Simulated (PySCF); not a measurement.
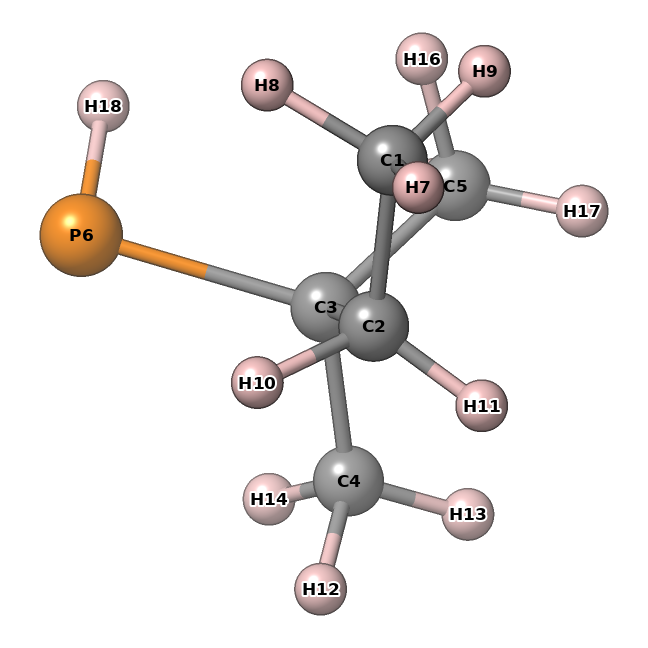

C3 lies behind C2. The molecule seen a little off the C2–C3 bond, C2 in front. Atoms fade into the background with distance from the viewer. State: charge −1, singlet. Geometry: a frame of a GFN2-xTB molecular-dynamics simulation, not a minimum.

What is the torsion angle C1–C2–C3–P6? The sign is positive where the front bond must turn clockwise to cover the back bond.

−73°, synclinal (gauche).

Cost: the PBE0/pcSseg-1 NMR shielding run behind this (18 atoms in its input) needed 52 s (wall time) on one thread (processor not recorded).
